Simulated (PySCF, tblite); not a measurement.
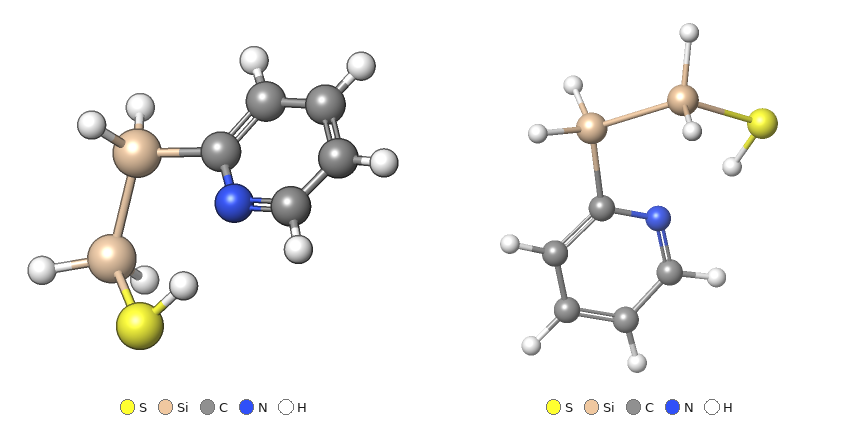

The same structure drawn twice, from different directions.

The computed structure is the end point of a GFN2-xTB optimisation. A GFN2-xTB frequency run at this geometry shows a minimum.

> Which formula does it have?

C5H9NSSi2, 18 atoms: 5 carbon, 9 hydrogen, 1 nitrogen, 1 sulfur and 2 silicon.

> Count the bonded pairs by element.

4 C–C, 4 Si–H, 4 C–H, 2 C–N, 1 S–Si, 1 Si–Si, 1 C–Si, 1 S–H.

More results for the same structure follow; atom numbers are the same in all pictures, views and colours differ.

Shape

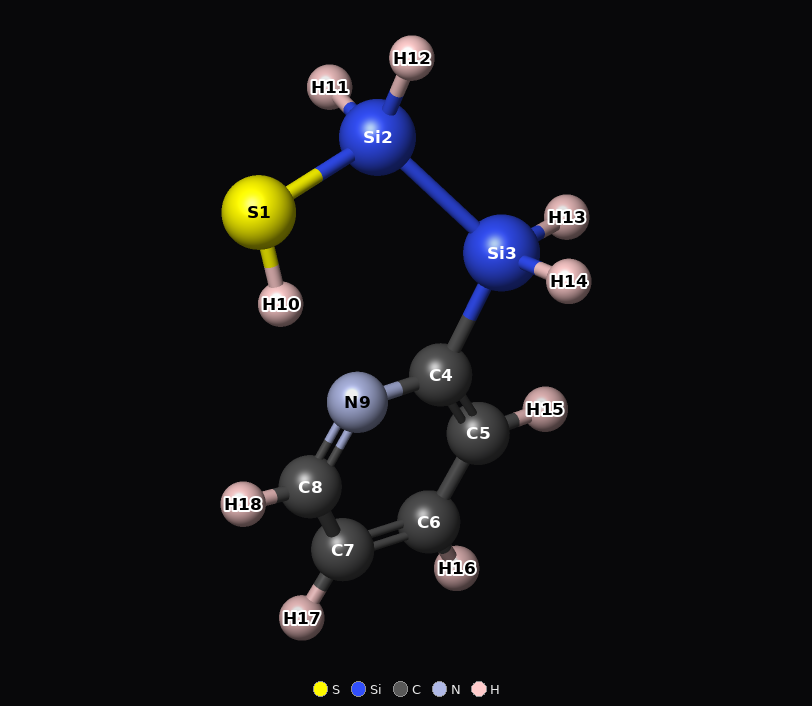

The atoms are numbered. A GFN2-xTB frequency run at this geometry shows a minimum.

List the bonds and their lengths. Leave out bonds to hydrogen.

| bond | length (Å) | order |
| --- | --- | --- |
| S1–Si2 | 2.147 | single |
| Si2–Si3 | 2.313 | single |
| Si3–C4 | 1.900 | single |
| C4–C5 | 1.391 | aromatic |
| C4–N9 | 1.334 | aromatic |
| C5–C6 | 1.384 | aromatic |
| C6–C7 | 1.386 | aromatic |
| C7–C8 | 1.386 | aromatic |
| C8–N9 | 1.321 | aromatic |

Electronic properties

A GFN2-xTB frequency run at this geometry shows a minimum. Properties computed with PBE0/pcSseg-1, gas phase (PySCF 2.14.0).

> Estimate the dipole moment.

4.83 D.

> Estimate the HOMO–LUMO gap.

5.31 eV.

> Give the HOMO energy (Kohn–Sham orbital) at this level.

−6.74 eV.

Quadrupole coupling

A GFN2-xTB frequency run at this geometry shows a minimum. Electric field gradients from the ground-state density, PBE0/pcSseg-1 (PySCF 2.14.0), non-relativistic apart from any core potentials.

Give the largest field-gradient component, the quadrupole coupling constant and the asymmetry for 33S at S1 (Q = −67.81 mb), 14N at N9 (Q = 20.44 mb), 2H at H10 (Q = 2.86 mb), 2H at H11 (Q = 2.86 mb).

```
atom  V_zz (a.u.)  e²qQ/h (MHz)     η
  S1       −1.951          31.1  0.63
  N9       −1.065         −5.11  0.35
 H10        0.214         0.144  0.16
 H11        0.161         0.108  0.01
```

Charges

The questions are on Mulliken charges. A GFN2-xTB frequency run at this geometry shows a minimum. Level of theory: PBE0/pcSseg-1, gas phase (PySCF 2.14.0).

List the Mulliken charges.

| atom | value (e) |
| --- | --- |
| S1 | −0.43 |
| Si2 | 0.30 |
| Si3 | 0.40 |
| C4 | −0.06 |
| C5 | −0.14 |
| C6 | 0.01 |
| C7 | −0.18 |
| C8 | 0.19 |
| N9 | −0.52 |
| H10 | 0.21 |
| H11 | −0.05 |
| H12 | −0.04 |
| H13 | −0.07 |
| H14 | −0.03 |
| H15 | 0.10 |
| H16 | 0.10 |
| H17 | 0.10 |
| H18 | 0.11 |

Mulliken values depend strongly on the basis set and can even reverse the polarity of a bond. The geometry is semi-empirical. Around Si such bond lengths and angles can be off by a tenth of an ångström or more and by several degrees, and values that hang on the shape move with them.

Wall times with 18 atoms in the input: PBE0/pcSseg-1 NMR shielding in PySCF, 1.7 min, on one thread of Arm Neoverse N1. The hosts were shared, so the times are rough.
